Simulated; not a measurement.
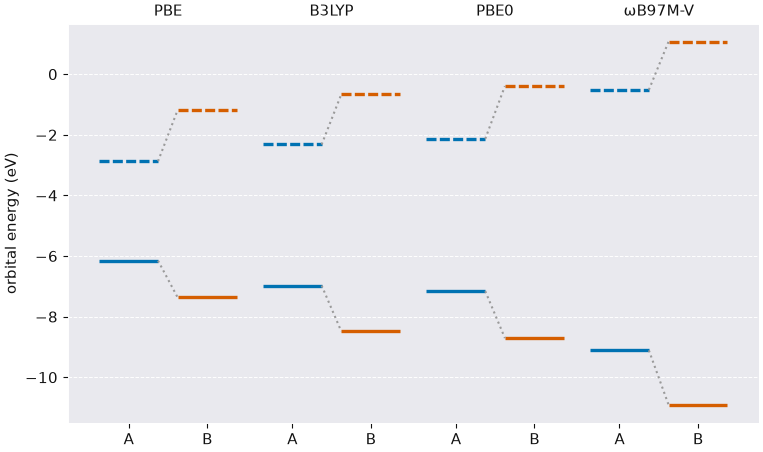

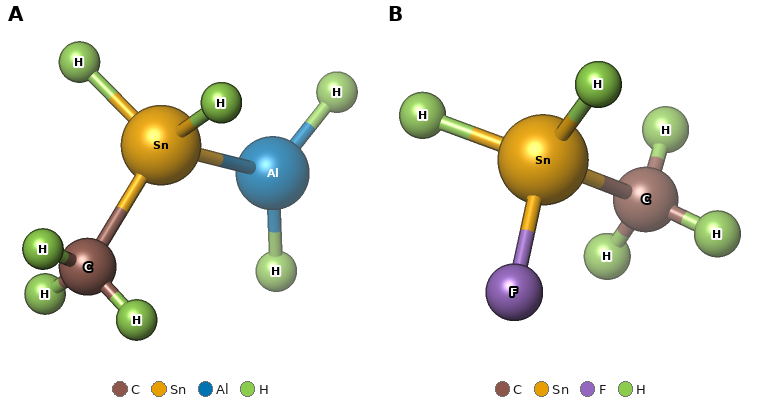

One change: A, CH₇AlSn (SMILES [CH3][SnH2][AlH2]), becomes B, CH₅FSn (SMILES [CH3][SnH2][F]). AlH₂ on Sn is replaced by F. HOMO (solid) and LUMO (dashed) computed in def2-TZVPP at PBE0-D4/def2-TZVP geometries, both minima by their frequencies, gas phase. Empty levels above zero depend strongly on the basis.

### What does the change do to HOMO and LUMO?

PBE: the HOMO falls by 1.21 eV, the LUMO rises by 1.69 eV, and the separation goes from 3.28 to 6.19 eV. B3LYP: the HOMO falls by 1.51 eV, the LUMO rises by 1.66 eV, and the separation goes from 4.65 to 7.82 eV. PBE0: the HOMO falls by 1.55 eV, the LUMO rises by 1.74 eV, and the separation goes from 5.03 to 8.31 eV. ωB97M-V: the HOMO falls by 1.79 eV, the LUMO rises by 1.59 eV, and the separation goes from 8.59 to 11.98 eV.

### Do the functionals agree on the effect?

They agree on the direction for both levels; the HOMO shift lies between −1.79 and −1.21 eV and the LUMO shift between 1.59 and 1.74 eV, while the separations themselves differ by up to 5.8 eV between functionals.

Caveats: core potentials past krypton; spin-orbit coupling is left out, and with Sn it can shift these values.
